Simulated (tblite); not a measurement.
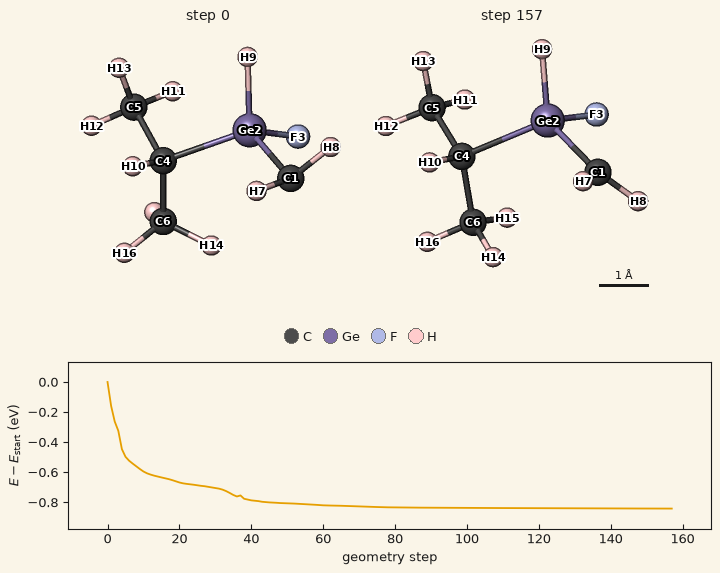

First and last geometry of a relaxation of C4H10FGe (multiplicity 2), with the history of the run. Style: ball-and-stick. Shown from a free direction.

All numbers below come from tblite, GFN2-xTB geometry optimisation, gas phase. 

**Read the history and describe the run.**

It converged. After 157 geometry steps the energy has fallen by 0.841 eV. The largest move after the best rigid fit is that of H8, 1.36 Å. By element the largest moves are H 1.36 Å, F 0.51 Å, Ge 0.33 Å, C 0.20 Å. Near-neighbour distances that change, for instance: Ge2–C4 1.930 → 2.035 Å, C1–Ge2 1.942 → 1.901 Å, C1–H8 1.115 → 1.075 Å, Ge2–H9 1.555 → 1.519 Å. Among the angles between lasting bonds that change: Ge2–C1–H8 107.1° → 120.9°, Ge2–C1–H7 113.1° → 122.2°, H7–C1–H8 109.2° → 116.0°. Among other motions, groups turn about C4–C6 by about 45°.

```tsv
step	E − E(0), eV
0	0.0000
1	-0.1588
2	-0.2625
3	-0.3243
4	-0.4462
5	-0.4970
6	-0.5230
7	-0.5422
8	-0.5604
9	-0.5783
10	-0.5948
18	-0.6521
25	-0.6864
33	-0.7250
41	-0.7891
49	-0.8052
56	-0.8130
64	-0.8218
72	-0.8287
80	-0.8335
87	-0.8350
95	-0.8361
103	-0.8370
111	-0.8378
118	-0.8385
126	-0.8389
134	-0.8393
142	-0.8399
149	-0.8408
157	-0.8412
```

The GFN2-xTB geometry optimisation behind this (16 atoms in its input) took 0.76 s (wall time) on one thread of Arm Neoverse V2, with a peak memory of 0.18 GiB. The host was shared, so the time is rough.
